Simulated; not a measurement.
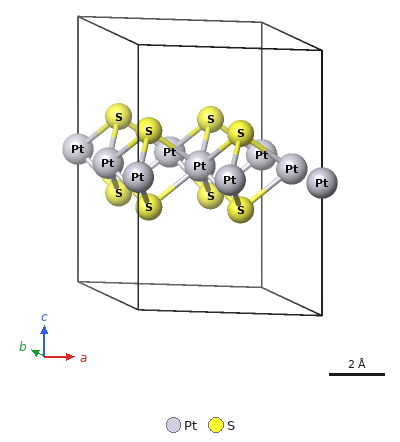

**Figure 1.** The structure (ball-and-stick view of the 2 × 2 repeat of the cell, with the vacuum cut short, seen slightly off an axis).

# Single-point calculation of PtS2

System: PtS2 (slab, 3 atoms in the cell).
Method: DFT, PBE, dispersion d3bj, plane waves, PAW.

Input
```yaml
crystal:
  lattice:
    - [3.4282869425, 0.0, 0.0]
    - [-1.7141434713, 2.9689835837, 0.0]
    - [0.0, 0.0, 23.1700243404]
  atoms:
    - { symbol: Pt, position: [0.0, 0.0, 0.2553949015], spin: 2.0 }
    - { symbol: S, position: [0.3333333333, 0.6666666667, 0.3165733476] }
    - { symbol: S, position: [0.3333333333, 0.6666666667, 0.1942164554] }
basis:
  ecutwfc: 420
kpoints:
  mp_grid: { grid: [12, 12, 1] }
hamiltonian:
  xc: pbe
  dispersion: d3bj
scf:
  occupations: { method: gaussian, width: 0.1 }
  max_iter: 75
output:
  forces: true
  eigenvalues: true
efield:
  axis: 3
  dipole_correction: true
  ramp_width: 0.04
```

Machine: 1 thread of Intel Xeon @ 2.90GHz (Ice Lake), 64 GiB of memory available, shared host.

Launch command:
```bash
dft run input.yaml --threads 1 --pin off --max-ram 3072MiB --backend cpu --events-out ev --progress --plain --runs-dir out
```

What the program printed
```
Error: inconsistent input (magnetization.spin_polarized): false but per-atom `spin:`, `per_species`, `initial_magnetization`, `magnetic_field`, or `spin_locking` is set
```

What the run reported

```tsv
quantity	value
outcome	refused by the program
```

The input was spoiled on purpose: a moment without spin polarisation (`magnetization` and `crystal.atoms[0].spin`). The program refused the input: “inconsistent input (magnetization.spin_polarized): false but per-atom `spin:`, `per_species`, `initial_magnetization`, `magnetic_field`, or `spin_locking` is set”
